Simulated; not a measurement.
# C2H5ClFIn (SMILES C[CH2][In]([F])[Cl]): what the fields show

```xyz
10

C     0.2464   -1.0997    0.8786
C     0.5285    0.3293    0.4436
In   -0.6250    0.9588   -1.2472
F    -1.8929   -0.2676   -2.0829
Cl   -0.6761    2.9786   -2.3850
H    -0.7963   -1.2427    1.1675
H     0.8656   -1.3622    1.7420
H     0.4637   -1.8204    0.0883
H     1.5733    0.4750    0.1603
H     0.3129    1.0508    1.2348
```

Geometry: PBE0-D4/def2-TZVP; core potentials replace the inner electrons of In.

Method: RKS PBE0-D4/def2-TZVPP.

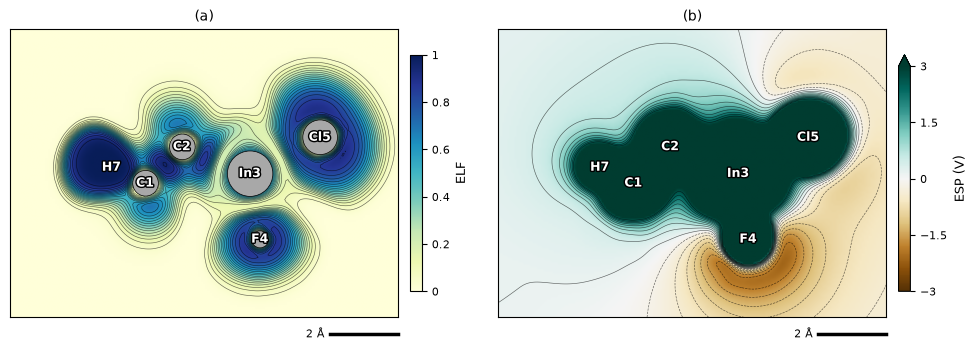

Figure 1. (a) ELF; (b) molecular electrostatic potential on the plane of atoms C2, C1 and H7. Grey discs cover the atomic cores in the ELF map.

Describe what can be read from this map.

Answer.
- Atoms in the plane: C, In, F, Cl and H.
- C–C (1.52 Å): the ELF peaks at about 0.95 between the atoms, as expected for a covalent bond.
- In–F (1.95 Å): the ELF peaks at about 0.80 in the valence shell of F, 0.5 Å from its nucleus, and drops to about 0.10 between the two atoms.
- C–In (2.14 Å): the ELF peaks at about 0.85 in the valence shell of C, 0.7 Å from its nucleus, and drops to about 0.20 between the two atoms.
- In–Cl (2.32 Å): the ELF peaks at about 0.80 in the valence shell of Cl, 0.8 Å from its nucleus, and drops to about 0.15 between the two atoms.
- C–H (1.09 Å): the ELF climbs to about 1 towards the hydrogen, as it does in any bond to H; a covalent bond by its length.
- The ELF also peaks beside F4 and Cl5, away from the bonds: lone-pair regions.
- In this plane, outside the dense part of the molecule, the potential is most negative (−2.1 V) near F4.

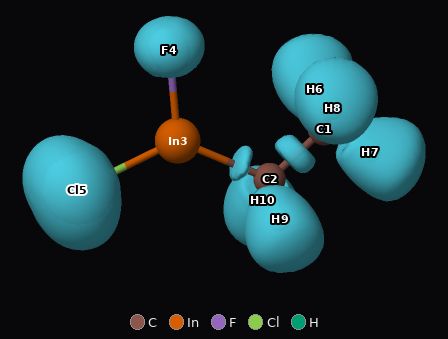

Figure 2. Isosurface of the electron localisation function at 0.8 (cyan), seen at a tilt. Core shells and regions of very low density are left out.

Identify the bonds, lone pairs and shells in this picture.

Answer. The surface consists of one region between bonded C–C atoms (shared pairs), five regions around hydrogen nuclei, one lobe of the valence shell of C pointing towards In (polar bonds), one region wrapped around Cl (its valence shell) and one region wrapped around F (its valence shell).

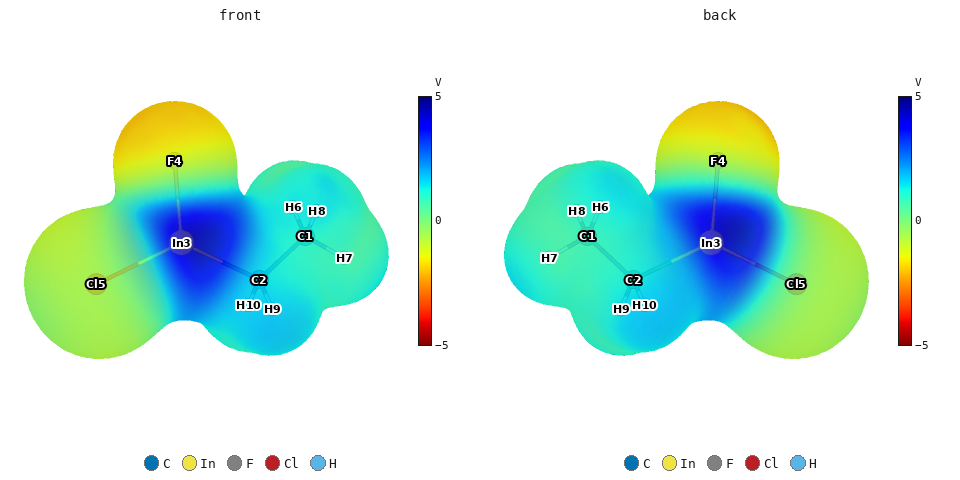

Figure 3. The molecular electrostatic potential painted on the density surface at 0.004 e/bohr³, seen from the front and from behind; the colour scale runs from red (negative) to blue (positive).

Where is the surface potential most negative and most positive?

Answer. The most negative region (about −2.0 V) lies over F4, the most positive (about +4.5 V) over In3.

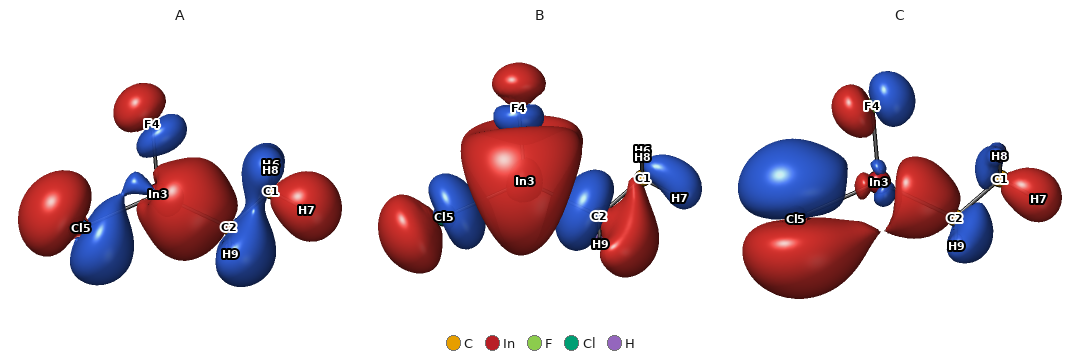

Figure 4. Three frontier orbitals at ±0.06 Å⁻³ᐟ² (blue and red are the two phases), in no order.

Order the three orbitals by energy and name them.

Answer. C is the HOMO−1 (−8.97 eV). By Hirshfeld shares it lies mainly on Cl5 (about 75 %), In3 (about 10 %) and F4 (about 5 %); largely a lone pair of Cl5. A is the HOMO (−8.34 eV). By Hirshfeld shares it lies mainly on Cl5 (about 30 %), C2 (about 25 %), In3 (about 20 %), F4 (about 10 %) and C1 (about 5 %). B is the LUMO (−1.60 eV). Its weight (Hirshfeld) is mainly on In3 (about 50 %), C2 (about 15 %), Cl5 (about 15 %) and F4 (about 10 %).

What is the HOMO–LUMO gap?

Answer. 6.74 eV between the orbital energies.

Time and hardware: the PBE0-D4/def2-TZVPP single point behind this (10 atoms in its input) took 3.9 s of wall time on 4 threads of Arm Neoverse V2. The command was `dft run in.yaml --threads 4 --pin off --events-out ev --progress --plain --max-ram 10444MiB`. The host was shared, so the time is rough. The program was a development build.
